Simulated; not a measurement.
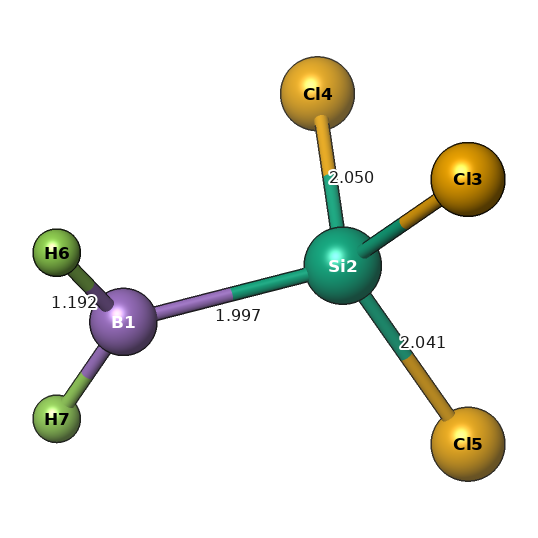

The numbers beside the sticks are distances in Å. Sticks don't show bond order. The geometry was computed by an optimisation with PBE0-D4/def2-TZVP.

### Which of the marked bonds are single, double, triple or aromatic?

B1–Si2 single; B1–H6 single; Si2–Cl4 single; Si2–Cl5 single.

### Write the SMILES.

B[Si](Cl)(Cl)Cl

A run of the PBE0-D4/def2-TZVP relaxation behind this (7 atoms in its input) took 20 s on 4 threads of Intel Xeon Platinum 8581C. The host was shared, and the program was a development build.
